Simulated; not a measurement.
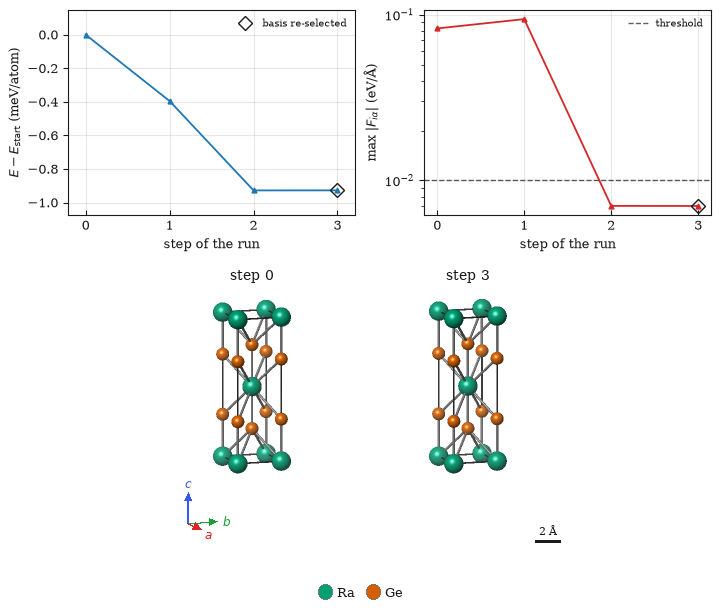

First and last geometry of a relaxation of crystalline RaGe2 (built on the MoSi2 type), with the history of the run. The picture is a ball-and-stick view of the conventional cell (2 times the calculation's cell), seen slightly off an axis. Lengths and directions refer to the drawn axes.

The calculation used DFT PBE, scalar-relativistic, plane waves, PAW.

The input:
```yaml
crystal:
  lattice:
    - [-1.8810856497, 1.8810856497, 5.9836608804]
    - [1.8810856497, -1.8810856497, 5.9836608804]
    - [1.8810856497, 1.8810856497, -5.9836608804]
  atoms:
    - { symbol: Ra, position: [0.0, 0.0, 0.0] }
    - { symbol: Ge, position: [0.2910428528, 0.2910428528, 0.0] }
    - { symbol: Ge, position: [0.7089571472, 0.7089571472, 0.0] }
basis:
  ecutwfc: 600
  ecutrho_ratio: 5
kpoints:
  mp_grid: { grid: [12, 12, 12] }
hamiltonian:
  xc: pbe
scf:
  occupations: { method: gaussian, width: 0.05 }
output:
  forces: true
  stress: true
  eigenvalues: true
relax:
  f_tol: 0.01
  max_steps: 40
  cell: { stress_tol: 0.1, fix: [volume] }
```

> Did the run converge, and what did it change?

It converged. The largest moves relative to the cell, 0.009 Å, are those of Ge2 and Ge3. Ge2 goes along +c. Ra stays in place. The drawn cell changes at constant volume: a = b 3.762 → 3.749 Å (−0.4 %), c 11.967 → 12.054 Å (+0.7 %). Near-neighbour distances that change, for instance: Ra1–Ge2 3.483 → 3.517 Å. The space group stays I4/mmm (No. 139). Over 2 accepted moves (3 points after the start) the energy falls by 0.9 meV per atom. The largest force component goes from 0.083 to 0.007 eV/Å. The pressure goes from −0.07 to −0.18 GPa. The SCF was repeated once at an unchanged geometry on a basis and grid sized afresh for the cell, which shifted the energy by less than 0.05 meV per atom at most. The run took roughly 4 core-minutes on a shared host.
